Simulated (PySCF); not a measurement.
C₃H₁₃NSi₂ (SMILES CNCC([SiH3])[SiH3])

```xyz
19

C    -2.6820    0.1133   -0.5238
N    -1.3002   -0.2907   -0.6763
C    -0.5233   -0.2435    0.5483
C     0.9367   -0.4516    0.1764
Si    1.1830    0.5042   -1.4610
Si    2.1055    0.0096    1.5959
H    -3.1844    0.0408   -1.4872
H    -2.7077    1.1526   -0.1952
H    -3.2327   -0.4938    0.2104
H    -1.2601   -1.2316   -1.0578
H    -0.6582    0.7560    0.9741
H    -0.8685   -0.9716    1.3042
H     1.0843   -1.5150   -0.0415
H     2.6308    0.6932   -1.6487
H     0.5524    1.8170   -1.3732
H     0.6961   -0.2459   -2.6190
H     2.0084    1.4417    1.8846
H     3.4790   -0.3411    1.2356
H     1.7313   -0.7344    2.8061
```

Geometry: GFN2-xTB.

Theory: PySCF 2.14.0, CAM-B3LYP/def2-SVPD, SCF density, gas phase.

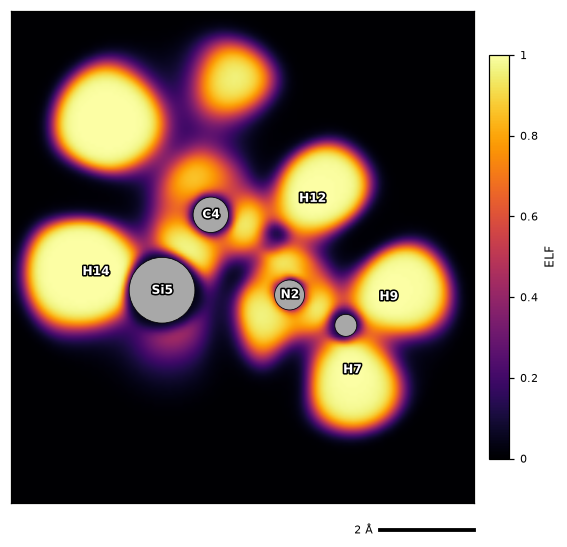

Figure 1. Electron localisation function on the plane of atoms C4, Si5 and H14. Grey discs cover the atomic cores.

**What do the fields say about this system?**

- The plane passes through N, C, Si and H nuclei.
- C–Si (1.91 Å): the ELF peaks at about 0.95 between the atoms, as expected for localised, covalent bonding.
- Si–H (1.47 Å): the ELF climbs to about 1 towards the hydrogen, as it does in any bond to H.
- The ELF also peaks beside N2, away from the bonds: lone-pair regions.

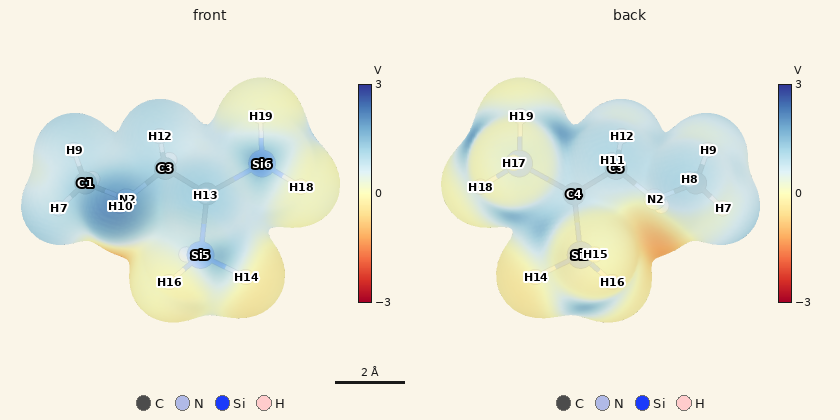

Figure 2. The electrostatic potential painted on the density surface at 0.004 e/bohr³, seen from the front and from behind; the colour scale runs from red (negative) to blue (positive).

**Where is the surface potential most negative and most positive?**

The most negative region (about −1.1 V, or −25 kcal/mol for a unit charge) lies over N2, the most positive (about +2.1 V, or +48 kcal/mol for a unit charge) over H10. N2 is a likely acceptor of a hydrogen bond.

Cost: the TDDFT CAM-B3LYP/def2-SVPD run behind this (19 atoms in its input) took 2.3 min on one thread of Intel Xeon at 2.5 GHz, with a peak memory of 1.1 GiB. The host was shared with other jobs, which can slow a run.
